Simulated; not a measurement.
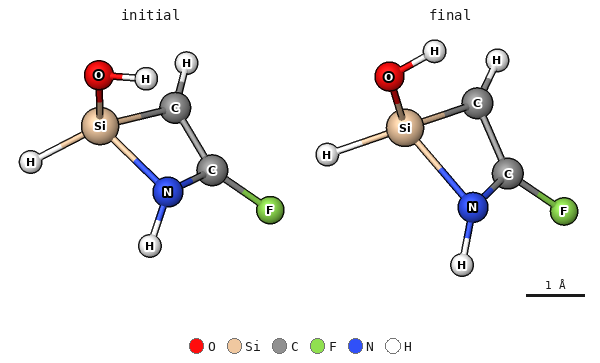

The structure of C2H4FNOSi (coarse preliminary run) before (left) and after (right) a relaxation, at one scale.

The picture is a ball-and-stick view, seen from a free direction.

The start comes from a force field.

The calculation used RKS PBE-D4/def2-SVP. Set-up: force threshold 0.03 eV/Å; at most 200 steps.

Q: What changed between the two?

A: After 11 geometry steps the energy has fallen by 153.3 kJ/mol. Largest force component: 5.6 eV/Å at the start, 0.027 eV/Å at the end. An H atom moves most after the best rigid fit: 0.52 Å. Largest moves by element: H 0.52 Å, N 0.28 Å, F 0.17 Å, O 0.17 Å, Si 0.14 Å, C 0.11 Å. Some distances before and after: N–Si 1.670 → 1.834 Å, C–C 1.314 → 1.371 Å, C–Si 1.788 → 1.843 Å, H–Si 1.440 → 1.492 Å. Among the angles between lasting bonds that change: O–Si–H 119.2° → 104.0°, C–C–N 98.6° → 112.2°, O–Si–N 104.8° → 117.0°. Among other motions, torsion angles change about O–Si by about 30°. The run took of the order of 70 core-seconds on a shared host.
